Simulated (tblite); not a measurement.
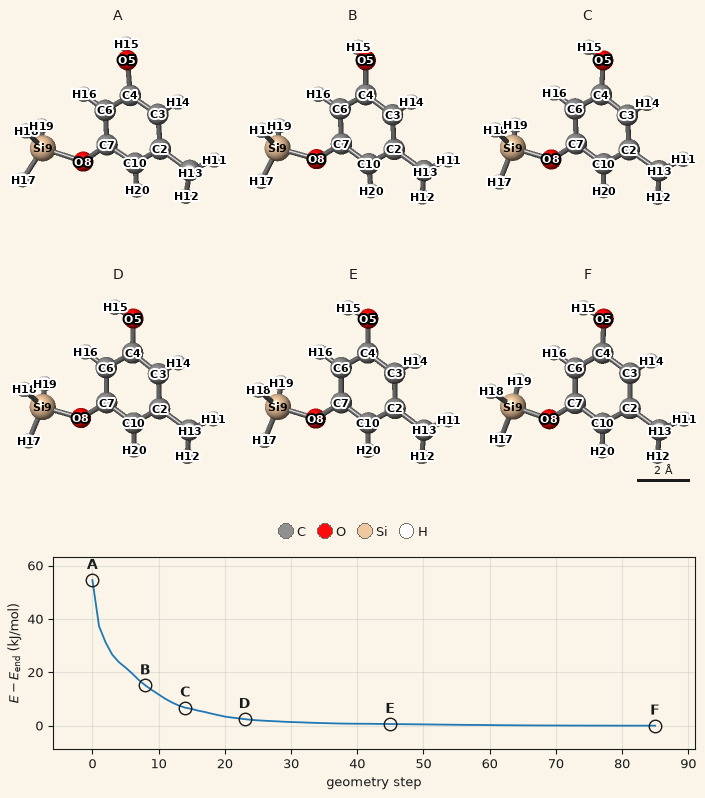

Frames of a relaxation of C$_{7}$H$_{10}$O$_{2}$Si, marked on the history of the run. The picture is a ball-and-stick view, seen at a tilt.

These are results of GFN2-xTB geometry optimisation, gas phase (tblite), not measurements. 

What happens along the run?

Answer. The energy falls by 54.6 kJ/mol in 85 geometry steps. The largest move after the best rigid fit is that of an H atom, 0.59 Å. By element the largest moves are H 0.59 Å, O 0.30 Å, C 0.16 Å, Si 0.03 Å. Among the contacts that change: O–Si 1.707 → 1.623 Å, H–O 1.024 → 0.965 Å, C–O 1.406 → 1.361 Å, H–Si 1.479 → 1.453 Å. Bond angles that change, for instance: O–Si–H 106.9° → 99.4°, C–O–Si 128.0° → 134.3°, H–Si–H 107.2° → 113.4°. Among other motions, torsion angles change about C–O by about 55°, O–Si by about 25°. From step 0 to 8: an H atom moves most (0.17 Å), energy −39.5 kJ/mol. From step 8 to 14: an H atom moves most (0.19 Å), energy −8.32 kJ/mol. From step 14 to 23: an H atom moves most (0.17 Å), energy −4.32 kJ/mol. From step 23 to 45: an H atom moves most (0.15 Å), energy −1.83 kJ/mol. From step 45 to 85: an H atom moves most (0.16 Å), energy −0.61 kJ/mol.

Run time: the GFN2-xTB geometry optimisation behind this (20 atoms in its input) needed 0.75 s (wall time) on one thread of Arm Neoverse V1, with a peak memory of 0.18 GiB. The host was shared with other jobs, which can slow a run.
